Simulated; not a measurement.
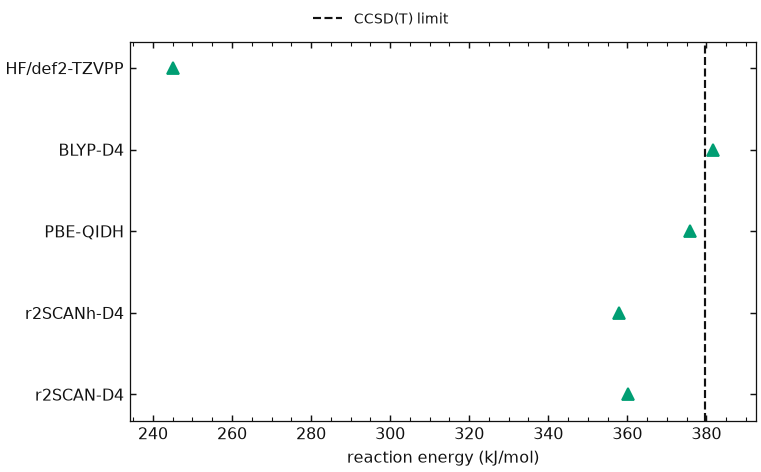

Electronic reaction energy of CH₆OSi (CO[SiH3]) → CH₂ ([CH2]) [triplet] + SiH₄O (O[SiH3]) (SMILES in brackets) at several levels (functionals in def2-TZVPP unless a basis is named), isolated molecules at PBE0-D4 triple-zeta geometries, minima by their frequencies, no zero-point or thermal terms. The line is frozen-core CCSD(T) at the basis limit (MP2 extrapolated from triple and quadruple zeta, plus CCSD(T) less MP2 in a smaller set). PBE-QIDH holds a correlation term that converges slowly with the basis, so part of the distance to the limit is basis error. No dispersion term is added to PBE-QIDH. The limit lies 9.1 kJ/mol from CCSD(T)/def2-TZVPP, so the line itself is uncertain by a part of that.

What range do the values span, the line included?

Answer. From 245.2 kJ/mol (HF/def2-TZVPP) to 381.6 kJ/mol (BLYP-D4).

Which level comes closest to the line (CCSD(T) limit), and which misses most?

Answer. Closest BLYP-D4 (381.6 kJ/mol), against 379.7 kJ/mol; farthest HF/def2-TZVPP (245.2 kJ/mol).

Caveats: other spin states of the triplet species weren't compared here.
